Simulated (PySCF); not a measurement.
```xyz
16

C    -2.5195    0.9117   -0.3304
C    -2.6695   -0.4140    0.1506
C    -1.4230   -0.9344    0.3105
N    -0.5109    0.0245   -0.0545
C     0.8425   -0.1374   -0.0259
N     1.4793   -1.2070    0.3435
C     2.8004   -0.8882    0.1982
C     2.8996    0.3827   -0.2601
O     1.6410    0.8759   -0.4076
C    -1.1858    1.1537   -0.4471
H    -3.3118    1.5961   -0.5593
H    -3.5964   -0.9126    0.3506
H    -1.0858   -1.8926    0.6476
H     3.5668   -1.5961    0.4333
H     3.7187    1.0229   -0.5098
H    -0.6532    2.0239   -0.7738
```

Geometry: GFN2-xTB.

The calculation used PBE0/pcSseg-1, SCF density, gas phase, non-relativistic in PySCF.

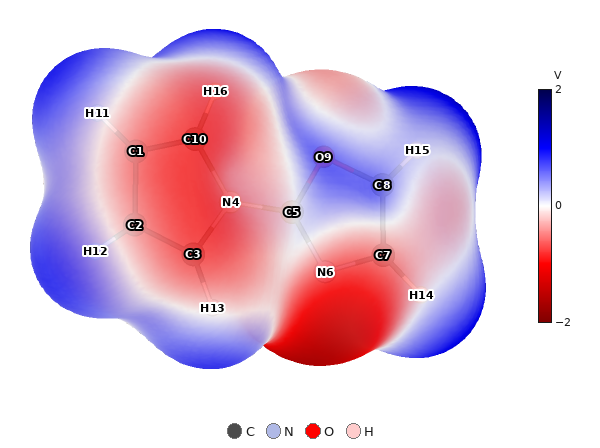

C7H6N2O (SMILES c1ccn(-c2ncco2)c1). The molecular electrostatic potential painted on the density surface at 0.002 e/bohr³, seen at a tilt; the colour scale runs from red (negative) to blue (positive).

Question: Which sites attract a positive test charge, and which a negative one?

Answer: A positive charge is drawn to the negative regions and a negative charge to the positive ones. The most negative region (about −1.5 V) lies over N6, the most positive (about +1.5 V) over H15. N6 is a likely acceptor of a hydrogen bond.

Time and hardware: the PBE0/pcSseg-1 NMR shielding run behind this (16 atoms in its input) needed 24 s on one thread of AMD EPYC 9R45, with a peak memory of 0.88 GiB. The host was shared with other jobs.
